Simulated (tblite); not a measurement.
# C4H8OSi2: geometry relaxation (part 1 of 2)

C4H8OSi2, SMILES CC(=O)[SiH2]C#C[SiH3], computed with GFN2-xTB geometry optimisation, gas phase (tblite 0.8.0).

It belongs to a series of runs on one base structure; here: H on Si replaced by COCH3.

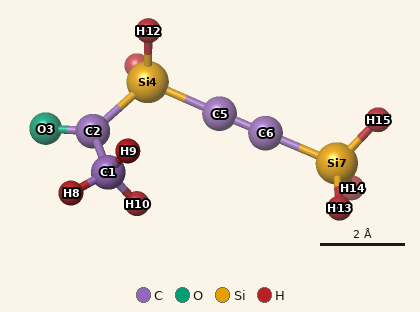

Figure 1. The starting structure (ball-and-stick view, seen at a tilt; atoms are numbered from 1 in the order of the input). Bond lengths as drawn: C–C 1.20 to 1.50 Å, C–H 1.09 to 1.10 Å, C–O 1.24 Å, C–Si 1.87 to 1.89 Å and H–Si 1.48 to 1.49 Å.

**Input file**
```
{"job": {"kind": "relax", "xc": "GFN2-xTB", "basis": "xTB"}, "charge": 0, "multiplicity": 1}
C      2.211000    -0.864500    -0.690600
C      2.386500     0.492200    -0.071900
O      3.473100     0.891800     0.373200
Si     0.888200     1.634700     0.081000
C     -0.724200     0.665800     0.286100
C     -1.757300     0.056900     0.396700
Si    -3.360000    -0.879000     0.589100
H      3.185900    -1.327700    -0.828400
H      1.729800    -0.768700    -1.667500
H      1.596700    -1.500300    -0.031900
H      1.008500     2.554200     1.245700
H      0.764500     2.471900    -1.127600
H     -3.223400    -2.252200     0.051200
H     -3.726400    -0.985400     2.024400
H     -4.457500    -0.181700    -0.133400
```

The first line tells a small driver script what to run in tblite; the rest is the geometry in Å.

Machine: 1 CPU thread, shared host.

Run as:
```bash
OMP_NUM_THREADS=1 python <driver script> task.json out
```

**Log**
```
step      E/eV     max force
  0    -546.00296    2.030
  1    -546.01808    2.624
  2    -546.09282    0.685
  3    -546.10160    0.874
  4    -546.11415    0.383
  5    -546.11993    0.185
  6    -546.12254    0.158
  7    -546.12559    0.171
  8    -546.12914    0.187
  9    -546.13292    0.196
 10    -546.13532    0.137
 11    -546.13651    0.078
 12    -546.13705    0.066
 13    -546.13738    0.040
 14    -546.13763    0.046
 15    -546.13786    0.040
 16    -546.13809    0.035
 17    -546.13832    0.047
 18    -546.13858    0.044
 19    -546.13885    0.045
 20    -546.13912    0.045
 21    -546.13936    0.051
 22    -546.13959    0.057
 23    -546.13983    0.055
 24    -546.14016    0.047
 25    -546.14060    0.056
 26    -546.14112    0.059
 27    -546.14157    0.058
 28    -546.14185    0.044
 29    -546.14205    0.032
 30    -546.14223    0.034
 31    -546.14245    0.041
 32    -546.14269    0.049
 33    -546.14291    0.044
 34    -546.14308    0.032
 35    -546.14323    0.038
 36    -546.14343    0.043
 37    -546.14367    0.050
 38    -546.14388    0.044
 39    -546.14404    0.034
 40    -546.14418    0.035
 41    -546.14439    0.041
 42    -546.14468    0.052
 43    -546.14499    0.050
 44    -546.14523    0.044
 45    -546.14541    0.040
 46    -546.14561    0.040
 47    -546.14590    0.046
 48    -546.14629    0.061
 49    -546.14674    0.079
 50    -546.14721    0.074
 51    -546.14769    0.056
 52    -546.14810    0.047
 53    -546.14839    0.039
 54    -546.14860    0.038
 55    -546.14882    0.049
 56    -546.14913    0.065
 57    -546.14946    0.054
 58    -546.14969    0.035
 59    -546.14981    0.029
 60    -546.14990    0.023
 61    -546.14997    0.022
 62    -546.15002    0.018
 63    -546.15004    0.007
```

**Trajectory as extended XYZ (Å, eV, eV/Å), 32 of the 64 frames kept, from step=0 to step=63**
```
15
Properties=species:S:1:pos:R:3:forces:R:3 step=0 energy=-546.00296
C     2.2110   -0.8645   -0.6906    0.2150  -0.1130  -0.0090
C     2.3865    0.4922   -0.0719    1.7580   0.2870   0.8880
O     3.4731    0.8918    0.3732   -1.6790  -0.7690  -0.8430
Si    0.8882    1.6347    0.0810   -1.3520   0.6530   0.4050
C    -0.7242    0.6658    0.2861    1.4140   0.6440  -0.2290
C    -1.7573    0.0569    0.3967   -0.9400  -0.5650   0.1160
Si   -3.3600   -0.8790    0.5891   -0.2730  -0.0430   0.0770
H     3.1859   -1.3277   -0.8284    0.0300  -0.1350   0.0380
H     1.7298   -0.7687   -1.6675   -0.1050  -0.0240   0.2500
H     1.5967   -1.5003   -0.0319    0.1460   0.3590  -0.3160
H     1.0085    2.5542    1.2457    0.0780  -0.3700  -0.2550
H     0.7645    2.4719   -1.1276    0.0610  -0.1920  -0.0070
H    -3.2234   -2.2522    0.0512    0.0960   0.2750   0.0400
H    -3.7264   -0.9854    2.0244    0.1830   0.0980  -0.2980
H    -4.4575   -0.1817   -0.1334    0.3690  -0.1040   0.1430
15
Properties=species:S:1:pos:R:3:forces:R:3 step=2 energy=-546.09282
C     2.2163   -0.8662   -0.6908    0.1530   0.0510  -0.0350
C     2.4005    0.4918   -0.0607   -0.6760  -0.1070   0.0310
O     3.4584    0.8823    0.3631    0.3790   0.0070   0.0260
Si    0.8612    1.6490    0.0891   -0.4600   0.1320   0.0950
C    -0.7156    0.6666    0.2834    0.3800   0.1140  -0.0970
C    -1.7566    0.0569    0.3970   -0.4360  -0.2680   0.0630
Si   -3.3670   -0.8808    0.5909    0.0760   0.0510   0.0070
H     3.1871   -1.3315   -0.8278    0.1020  -0.1710   0.0010
H     1.7274   -0.7690   -1.6614   -0.0730   0.0140   0.1760
H     1.5999   -1.4921   -0.0389    0.0370   0.1930  -0.1440
H     1.0104    2.5462    1.2407    0.0620  -0.1380   0.0020
H     0.7658    2.4676   -1.1280    0.0220  -0.1160  -0.0610
H    -3.2211   -2.2459    0.0520    0.0890   0.1750   0.0080
H    -3.7221   -0.9830    2.0178    0.1280   0.0820  -0.1280
H    -4.4491   -0.1839   -0.1303    0.2180  -0.0180   0.0560
15
Properties=species:S:1:pos:R:3:forces:R:3 step=4 energy=-546.11415
C     2.2224   -0.8646   -0.6920    0.0340   0.0670   0.0080
C     2.3871    0.4907   -0.0548    0.1000   0.1100   0.1650
O     3.4610    0.8785    0.3593   -0.3410  -0.0960  -0.1460
Si    0.8422    1.6567    0.0934   -0.0390  -0.0400  -0.0280
C    -0.7142    0.6627    0.2810   -0.0570  -0.0950  -0.0360
C    -1.7591    0.0549    0.3978   -0.1390  -0.0980   0.0270
Si   -3.3663   -0.8800    0.5915    0.1300   0.0350  -0.0090
H     3.1910   -1.3381   -0.8275    0.0580  -0.0670   0.0100
H     1.7243   -0.7685   -1.6545   -0.0610   0.0270   0.0410
H     1.6015   -1.4841   -0.0450   -0.0230   0.0590  -0.0380
H     1.0130    2.5401    1.2404    0.0440  -0.0200   0.1280
H     0.7668    2.4626   -1.1305   -0.0030  -0.0800  -0.0830
H    -3.2173   -2.2386    0.0524    0.0920   0.0810  -0.0240
H    -3.7168   -0.9796    2.0124    0.0930   0.0710  -0.0050
H    -4.4399   -0.1847   -0.1279    0.1120   0.0470  -0.0090
15
Properties=species:S:1:pos:R:3:forces:R:3 step=6 energy=-546.12254
C     2.2264   -0.8613   -0.6922   -0.0490  -0.0160   0.0050
C     2.3790    0.4920   -0.0476   -0.1100  -0.0660  -0.0810
O     3.4528    0.8756    0.3539    0.0170   0.1380   0.0740
Si    0.8313    1.6584    0.0946    0.0520  -0.0710   0.0000
C    -0.7182    0.6552    0.2781    0.0350  -0.0030  -0.0360
C    -1.7635    0.0511    0.3991   -0.0470  -0.0510   0.0100
Si   -3.3612   -0.8787    0.5917   -0.0050  -0.0220   0.0090
H     3.1947   -1.3436   -0.8268   -0.0420   0.0460   0.0190
H     1.7199   -0.7667   -1.6494   -0.0210   0.0380  -0.0200
H     1.6011   -1.4776   -0.0496   -0.0430  -0.0180   0.0240
H     1.0163    2.5359    1.2464    0.0120  -0.0290   0.0850
H     0.7670    2.4560   -1.1358   -0.0160  -0.0740  -0.0590
H    -3.2106   -2.2315    0.0510    0.0920  -0.0030  -0.0480
H    -3.7094   -0.9743    2.0099    0.0710   0.0580   0.0550
H    -4.4299   -0.1825   -0.1274    0.0570   0.0730  -0.0390
15
Properties=species:S:1:pos:R:3:forces:R:3 step=8 energy=-546.12914
C     2.2251   -0.8601   -0.6920   -0.0800  -0.0590  -0.0060
C     2.3685    0.4901   -0.0460    0.0320  -0.0060  -0.0600
O     3.4407    0.8835    0.3536    0.0040   0.1060   0.0710
Si    0.8268    1.6541    0.0958   -0.0100   0.0460   0.0500
C    -0.7216    0.6467    0.2727    0.0240   0.0160  -0.0130
C    -1.7679    0.0452    0.4008    0.1720   0.0710  -0.0230
Si   -3.3579   -0.8797    0.5927   -0.1220  -0.0510   0.0230
H     3.1940   -1.3441   -0.8244   -0.0820   0.0750   0.0080
H     1.7143   -0.7617   -1.6469    0.0130   0.0180  -0.0330
H     1.5965   -1.4739   -0.0511   -0.0450  -0.0550   0.0370
H     1.0201    2.5289    1.2589   -0.0230  -0.1080  -0.0570
H     0.7657    2.4430   -1.1455   -0.0150  -0.0910   0.0260
H    -3.1962   -2.2259    0.0453    0.0660  -0.0540  -0.0460
H    -3.6965   -0.9644    2.0130    0.0430   0.0320   0.0600
H    -4.4160   -0.1736   -0.1307    0.0220   0.0600  -0.0370
15
Properties=species:S:1:pos:R:3:forces:R:3 step=10 energy=-546.13532
C     2.2178   -0.8615   -0.6916   -0.0440   0.0170   0.0220
C     2.3607    0.4891   -0.0477    0.0520   0.0880   0.0390
O     3.4265    0.8983    0.3574   -0.0090  -0.0310  -0.0050
Si    0.8240    1.6507    0.0988   -0.0410   0.0700   0.0050
C    -0.7208    0.6407    0.2660    0.0150   0.0260   0.0140
C    -1.7664    0.0405    0.4015    0.1020   0.0310  -0.0200
Si   -3.3595   -0.8833    0.5947    0.0020   0.0050  -0.0040
H     3.1879   -1.3397   -0.8215   -0.0460   0.0150  -0.0140
H     1.7091   -0.7553   -1.6473    0.0190  -0.0160  -0.0120
H     1.5881   -1.4745   -0.0498   -0.0280  -0.0370   0.0050
H     1.0224    2.5153    1.2694   -0.0310  -0.0960  -0.0920
H     0.7631    2.4234   -1.1541   -0.0130  -0.0600   0.0650
H    -3.1767   -2.2239    0.0362    0.0130  -0.0330  -0.0080
H    -3.6801   -0.9519    2.0211    0.0110   0.0000   0.0200
H    -4.4005   -0.1598   -0.1370   -0.0010   0.0200  -0.0130
15
Properties=species:S:1:pos:R:3:forces:R:3 step=12 energy=-546.13705
C     2.2137   -0.8607   -0.6901   -0.0150   0.0410   0.0250
C     2.3599    0.4923   -0.0473   -0.0130   0.0260   0.0290
O     3.4247    0.9010    0.3589    0.0240  -0.0370  -0.0090
Si    0.8223    1.6523    0.0993    0.0020  -0.0180  -0.0290
C    -0.7187    0.6416    0.2652    0.0070   0.0170   0.0170
C    -1.7626    0.0399    0.4007   -0.0110  -0.0280  -0.0060
Si   -3.3591   -0.8837    0.5948    0.0610   0.0200  -0.0140
H     3.1837   -1.3375   -0.8215   -0.0280   0.0000  -0.0040
H     1.7090   -0.7546   -1.6482    0.0030  -0.0100   0.0080
H     1.5847   -1.4768   -0.0491   -0.0150   0.0020  -0.0130
H     1.0213    2.5079    1.2678   -0.0170  -0.0130   0.0000
H     0.7617    2.4163   -1.1531   -0.0170  -0.0020  -0.0040
H    -3.1717   -2.2253    0.0338   -0.0030   0.0070   0.0130
H    -3.6760   -0.9492    2.0240    0.0110  -0.0040  -0.0170
H    -4.3973   -0.1556   -0.1391    0.0130  -0.0010   0.0050
15
Properties=species:S:1:pos:R:3:forces:R:3 step=14 energy=-546.13763
C     2.2115   -0.8582   -0.6882   -0.0110  -0.0010   0.0010
C     2.3591    0.4947   -0.0453    0.0020  -0.0290  -0.0010
O     3.4260    0.8994    0.3589    0.0240  -0.0080   0.0070
Si    0.8214    1.6524    0.0980    0.0200  -0.0180  -0.0070
C    -0.7181    0.6426    0.2662    0.0030   0.0050   0.0110
C    -1.7607    0.0387    0.4000    0.0020  -0.0160  -0.0050
Si   -3.3559   -0.8828    0.5941    0.0060  -0.0040  -0.0050
H     3.1806   -1.3369   -0.8217   -0.0200   0.0100   0.0110
H     1.7091   -0.7550   -1.6478   -0.0120   0.0100   0.0080
H     1.5827   -1.4772   -0.0499   -0.0180   0.0150  -0.0050
H     1.0197    2.5047    1.2668   -0.0140   0.0150   0.0250
H     0.7601    2.4141   -1.1530   -0.0180   0.0200  -0.0370
H    -3.1705   -2.2252    0.0340   -0.0020   0.0090   0.0120
H    -3.6740   -0.9487    2.0235    0.0140  -0.0030  -0.0240
H    -4.3954   -0.1546   -0.1393    0.0230  -0.0060   0.0090
15
Properties=species:S:1:pos:R:3:forces:R:3 step=16 energy=-546.13809
C     2.2086   -0.8562   -0.6867   -0.0060  -0.0300  -0.0150
C     2.3590    0.4951   -0.0433    0.0250  -0.0220  -0.0100
O     3.4275    0.8975    0.3592    0.0050  -0.0070   0.0090
Si    0.8218    1.6514    0.0964    0.0130   0.0310   0.0100
C    -0.7176    0.6434    0.2675    0.0080  -0.0040   0.0020
C    -1.7586    0.0364    0.3989    0.0290   0.0060  -0.0060
Si   -3.3527   -0.8825    0.5932   -0.0260  -0.0160   0.0010
H     3.1764   -1.3356   -0.8209    0.0060  -0.0040   0.0140
H     1.7080   -0.7542   -1.6469   -0.0240   0.0260  -0.0010
H     1.5792   -1.4763   -0.0507   -0.0260   0.0140   0.0110
H     1.0174    2.5023    1.2681   -0.0140   0.0120   0.0060
H     0.7573    2.4127   -1.1560   -0.0120   0.0100  -0.0180
H    -3.1688   -2.2245    0.0346   -0.0010  -0.0110   0.0020
H    -3.6705   -0.9479    2.0216    0.0090  -0.0030  -0.0050
H    -4.3913   -0.1535   -0.1392    0.0120   0.0000   0.0000
15
Properties=species:S:1:pos:R:3:forces:R:3 step=18 energy=-546.13858
C     2.2047   -0.8560   -0.6858    0.0030  -0.0130  -0.0080
C     2.3605    0.4941   -0.0420    0.0060   0.0170  -0.0080
O     3.4301    0.8946    0.3603   -0.0100  -0.0240   0.0020
Si    0.8239    1.6524    0.0951   -0.0040   0.0440   0.0040
C    -0.7157    0.6444    0.2692    0.0200  -0.0070  -0.0080
C    -1.7548    0.0338    0.3973    0.0190   0.0070  -0.0020
Si   -3.3503   -0.8832    0.5921    0.0050  -0.0060  -0.0020
H     3.1721   -1.3348   -0.8190    0.0200  -0.0350   0.0050
H     1.7050   -0.7513   -1.6461   -0.0220   0.0250  -0.0020
H     1.5731   -1.4745   -0.0507   -0.0230   0.0120   0.0120
H     1.0136    2.5009    1.2701   -0.0060   0.0140  -0.0100
H     0.7533    2.4121   -1.1603    0.0000  -0.0070   0.0170
H    -3.1673   -2.2248    0.0356   -0.0010  -0.0300  -0.0090
H    -3.6662   -0.9476    2.0194    0.0010  -0.0050   0.0230
H    -4.3864   -0.1522   -0.1391   -0.0080   0.0100  -0.0140
15
Properties=species:S:1:pos:R:3:forces:R:3 step=20 energy=-546.13912
C     2.2009   -0.8567   -0.6854    0.0020   0.0230   0.0080
C     2.3624    0.4937   -0.0416   -0.0250   0.0260  -0.0080
O     3.4332    0.8892    0.3620   -0.0120  -0.0220   0.0010
Si    0.8261    1.6564    0.0937   -0.0070  -0.0010  -0.0030
C    -0.7118    0.6454    0.2706    0.0210  -0.0100  -0.0160
C    -1.7494    0.0314    0.3954   -0.0060  -0.0030   0.0040
Si   -3.3472   -0.8844    0.5906    0.0370   0.0040  -0.0030
H     3.1686   -1.3366   -0.8165   -0.0160  -0.0420  -0.0060
H     1.7001   -0.7463   -1.6452    0.0000   0.0050   0.0080
H     1.5650   -1.4713   -0.0499   -0.0020   0.0150  -0.0020
H     1.0088    2.5015    1.2715    0.0060   0.0290  -0.0070
H     0.7488    2.4119   -1.1640    0.0100  -0.0050   0.0260
H    -3.1664   -2.2276    0.0363   -0.0020  -0.0220  -0.0100
H    -3.6618   -0.9480    2.0183   -0.0010  -0.0040   0.0240
H    -4.3819   -0.1506   -0.1398   -0.0070   0.0070  -0.0150
15
Properties=species:S:1:pos:R:3:forces:R:3 step=22 energy=-546.13959
C     2.1978   -0.8560   -0.6849   -0.0120   0.0220   0.0060
C     2.3625    0.4947   -0.0418   -0.0120  -0.0030  -0.0030
O     3.4349    0.8833    0.3635   -0.0060   0.0100   0.0120
Si    0.8273    1.6602    0.0930    0.0050  -0.0280   0.0100
C    -0.7075    0.6449    0.2705    0.0050  -0.0160  -0.0160
C    -1.7446    0.0296    0.3940   -0.0060  -0.0040   0.0050
Si   -3.3428   -0.8854    0.5894    0.0100  -0.0040   0.0030
H     3.1645   -1.3411   -0.8147   -0.0540  -0.0160  -0.0070
H     1.6959   -0.7417   -1.6438    0.0150  -0.0120   0.0030
H     1.5581   -1.4672   -0.0494    0.0070   0.0150  -0.0070
H     1.0053    2.5040    1.2720    0.0120   0.0330  -0.0080
H     0.7458    2.4114   -1.1655    0.0140   0.0110   0.0100
H    -3.1656   -2.2312    0.0362   -0.0030   0.0060  -0.0020
H    -3.6579   -0.9485    2.0187    0.0070  -0.0010  -0.0070
H    -4.3781   -0.1490   -0.1412    0.0180  -0.0120   0.0020
15
Properties=species:S:1:pos:R:3:forces:R:3 step=24 energy=-546.14016
C     2.1929   -0.8535   -0.6839   -0.0240  -0.0130  -0.0110
C     2.3618    0.4961   -0.0420    0.0260  -0.0220   0.0190
O     3.4356    0.8774    0.3663    0.0040   0.0390   0.0190
Si    0.8288    1.6626    0.0931    0.0080  -0.0050   0.0200
C    -0.7021    0.6425    0.2687   -0.0130  -0.0200  -0.0080
C    -1.7391    0.0272    0.3928    0.0080  -0.0010   0.0020
Si   -3.3367   -0.8871    0.5882   -0.0320  -0.0170   0.0090
H     3.1549   -1.3480   -0.8133   -0.0410   0.0100  -0.0040
H     1.6920   -0.7371   -1.6421    0.0030  -0.0140  -0.0250
H     1.5501   -1.4611   -0.0492   -0.0150   0.0050   0.0100
H     1.0025    2.5095    1.2718    0.0140   0.0200  -0.0230
H     0.7436    2.4112   -1.1661    0.0170   0.0190   0.0030
H    -3.1645   -2.2349    0.0356   -0.0010   0.0260   0.0050
H    -3.6524   -0.9490    2.0189    0.0120  -0.0010  -0.0310
H    -4.3717   -0.1478   -0.1430    0.0350  -0.0270   0.0150
15
Properties=species:S:1:pos:R:3:forces:R:3 step=26 energy=-546.14112
C     2.1816   -0.8496   -0.6825   -0.0190  -0.0360  -0.0160
C     2.3627    0.4973   -0.0405    0.0370  -0.0090   0.0440
O     3.4375    0.8696    0.3732    0.0080   0.0350   0.0090
Si    0.8327    1.6663    0.0943   -0.0100   0.0270   0.0050
C    -0.6926    0.6373    0.2651   -0.0190  -0.0080   0.0060
C    -1.7291    0.0217    0.3908    0.0100  -0.0100  -0.0010
Si   -3.3271   -0.8914    0.5866   -0.0260  -0.0130   0.0060
H     3.1339   -1.3598   -0.8110    0.0210   0.0170  -0.0040
H     1.6849   -0.7298   -1.6415   -0.0230  -0.0050  -0.0440
H     1.5333   -1.4496   -0.0478   -0.0540  -0.0050   0.0240
H     0.9982    2.5214    1.2695    0.0180  -0.0020  -0.0360
H     0.7408    2.4125   -1.1668    0.0250   0.0130   0.0120
H    -3.1626   -2.2400    0.0349    0.0050   0.0200   0.0030
H    -3.6412   -0.9500    2.0170    0.0070  -0.0030  -0.0180
H    -4.3573   -0.1477   -0.1452    0.0190  -0.0210   0.0080
15
Properties=species:S:1:pos:R:3:forces:R:3 step=28 energy=-546.14185
C     2.1716   -0.8482   -0.6821   -0.0020  -0.0080   0.0060
C     2.3650    0.4975   -0.0371   -0.0100   0.0030   0.0220
O     3.4402    0.8652    0.3793   -0.0010  -0.0030  -0.0080
Si    0.8355    1.6700    0.0953   -0.0130   0.0020  -0.0150
C    -0.6857    0.6332    0.2626   -0.0070   0.0140   0.0130
C    -1.7213    0.0164    0.3892    0.0000  -0.0190   0.0000
Si   -3.3205   -0.8953    0.5855    0.0150   0.0020  -0.0010
H     3.1183   -1.3682   -0.8096    0.0340   0.0110  -0.0020
H     1.6782   -0.7246   -1.6434   -0.0170   0.0010  -0.0020
H     1.5171   -1.4407   -0.0455   -0.0440   0.0050  -0.0010
H     0.9960    2.5314    1.2655    0.0210  -0.0020  -0.0200
H     0.7404    2.4149   -1.1665    0.0300   0.0090   0.0100
H    -3.1612   -2.2431    0.0346    0.0110  -0.0080  -0.0080
H    -3.6324   -0.9514    2.0146   -0.0020  -0.0060   0.0170
H    -4.3455   -0.1491   -0.1464   -0.0150  -0.0010  -0.0100
15
Properties=species:S:1:pos:R:3:forces:R:3 step=30 energy=-546.14223
C     2.1685   -0.8487   -0.6818    0.0030   0.0140   0.0160
C     2.3651    0.4971   -0.0344   -0.0300  -0.0070  -0.0150
O     3.4410    0.8645    0.3807   -0.0130  -0.0190  -0.0110
Si    0.8353    1.6711    0.0950    0.0060  -0.0180  -0.0080
C    -0.6847    0.6327    0.2627   -0.0030   0.0190   0.0110
C    -1.7191    0.0138    0.3889    0.0030  -0.0120   0.0000
Si   -3.3185   -0.8966    0.5855    0.0070  -0.0010   0.0000
H     3.1159   -1.3697   -0.8095   -0.0090   0.0140   0.0080
H     1.6752   -0.7234   -1.6444    0.0050   0.0030   0.0340
H     1.5094   -1.4377   -0.0449   -0.0080   0.0100  -0.0250
H     0.9976    2.5348    1.2622    0.0180   0.0050  -0.0020
H     0.7432    2.4169   -1.1654    0.0260   0.0110  -0.0070
H    -3.1602   -2.2440    0.0341    0.0120  -0.0130  -0.0080
H    -3.6302   -0.9524    2.0146   -0.0030  -0.0060   0.0160
H    -4.3429   -0.1503   -0.1472   -0.0150   0.0000  -0.0090
15
Properties=species:S:1:pos:R:3:forces:R:3 step=33 energy=-546.14291
C     2.1598   -0.8473   -0.6789   -0.0140   0.0010  -0.0020
C     2.3622    0.4961   -0.0310    0.0010  -0.0030  -0.0230
O     3.4401    0.8583    0.3830   -0.0120  -0.0080  -0.0020
Si    0.8367    1.6729    0.0937    0.0100   0.0200   0.0070
C    -0.6816    0.6333    0.2640   -0.0130   0.0120   0.0050
C    -1.7112    0.0059    0.3877    0.0080   0.0100   0.0030
Si   -3.3123   -0.9006    0.5850   -0.0220  -0.0140   0.0010
H     3.1050   -1.3728   -0.8068   -0.0350   0.0030   0.0270
H     1.6683   -0.7184   -1.6414    0.0100   0.0140   0.0020
H     1.4895   -1.4286   -0.0469    0.0220  -0.0190  -0.0070
H     1.0021    2.5433    1.2555    0.0110  -0.0010   0.0080
H     0.7515    2.4217   -1.1652    0.0160   0.0010  -0.0170
H    -3.1553   -2.2486    0.0317    0.0080   0.0040   0.0030
H    -3.6232   -0.9551    2.0160    0.0020  -0.0060  -0.0170
H    -4.3361   -0.1524   -0.1503    0.0090  -0.0160   0.0120
```

The GFN2-xTB geometry optimisation behind this (15 atoms in its input) needed 0.72 s on one thread of Arm Neoverse N1, with a peak memory of 0.18 GiB. The machine was shared, so the time is rough.
